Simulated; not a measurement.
**C2H7BGa (charge +1): density, localisation and related maps**

Input file:

```
crystal:
  periodic: [false, false, false]
  atoms:
    - {symbol: C, position_ang: [-0.920111, -0.279886, -0.282058]}
    - {symbol: C, position_ang: [-3.098568, -0.400292, 1.435102]}
    - {symbol: B, position_ang: [-2.347757, 0.086426, 0.162440]}
    - {symbol: Ga, position_ang: [-4.875395, 1.441821, -0.122626]}
    - {symbol: H, position_ang: [-0.318794, 0.642108, -0.387760]}
    - {symbol: H, position_ang: [-0.398152, -0.973862, 0.390745]}
    - {symbol: H, position_ang: [-0.941968, -0.707990, -1.300917]}
    - {symbol: H, position_ang: [-2.491854, -0.141823, 2.322807]}
    - {symbol: H, position_ang: [-3.129941, -1.505787, 1.424205]}
    - {symbol: H, position_ang: [-4.132738, -0.061434, 1.655414]}
    - {symbol: H, position_ang: [-2.928011, 0.876859, -0.634494]}
basis:
  gaussian: {orbitals: def2-TZVPD}
total_charge: 1
hamiltonian: {xc: {name: PBE0}}
output: {forces: true, orbitals: {seedname: orbitals}}
```

Command:

```sh
dft run input.yaml --threads 2 --pin off --max-ram 4350MiB --events-out events.jsonl --progress --plain --runs-dir runs
```

Geometry: PBE0-D3(BJ)/def2-SVP; at this geometry the atoms fall into two loosely joined parts.

Method: isolated molecule in a Gaussian basis; Kohn-Sham density functional theory, functional PBE0.

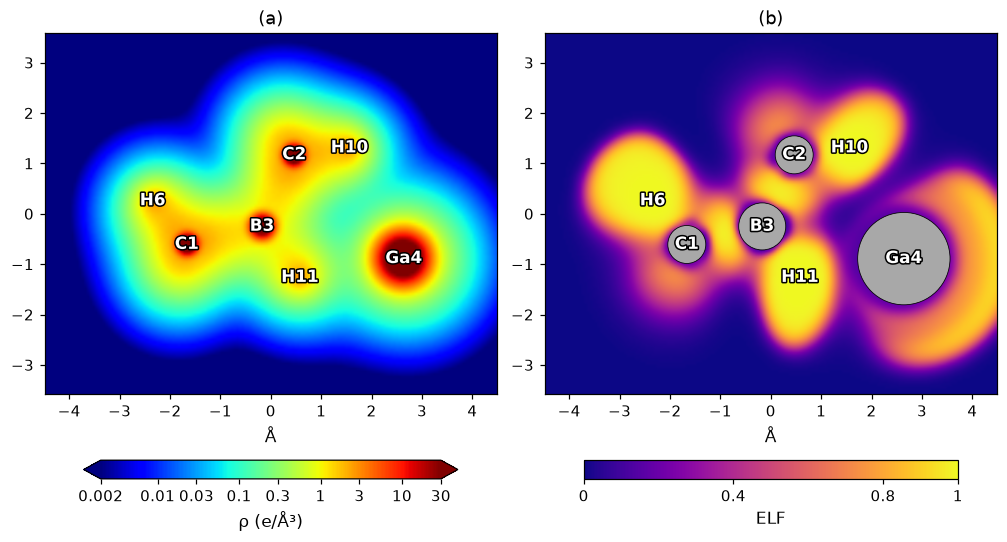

Figure 1. (a) total electron density; (b) electron localisation function on the plane of atoms B3, C1 and H6. Grey discs cover the atomic cores in the ELF map.

> Describe what can be read from this map.

The plane passes through C, B, Ga and H nuclei. Ga4···H11 (2.09 Å): the density falls to about 0.26 e/Å³ on the way; the ELF climbs to about 1 towards the hydrogen. C–B (1.54 Å): the density is about 1.5 e/Å³ at the midpoint; the ELF peaks at about 1 between the atoms; a shared electron pair. C–H (1.10 Å): ρ at the midpoint is about 1.9 e/Å³; the ELF climbs to about 1 towards the hydrogen: an ordinary covalent bond to hydrogen. B–H (1.26 Å): ρ at the midpoint is about 1 e/Å³; the ELF climbs to about 1 towards the hydrogen; a covalent bond by its length.

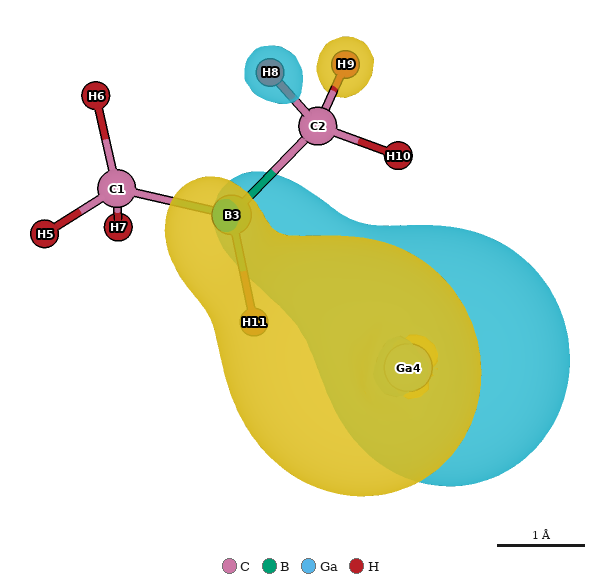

Figure 2. The LUMO at ±0.1 Å⁻³ᐟ² (yellow and cyan are the two phases), seen at a tilt.

> Where does this orbital lie, and at what energy?

By Hirshfeld shares it lies mainly on Ga4 (about 80 %) and B3 (about 10 %). Its energy is −7.26 eV.

The run behind this (11 atoms in its input) took 8.1 s on 2 threads of Arm Neoverse V2. The host was shared with other jobs. The program was a development build.
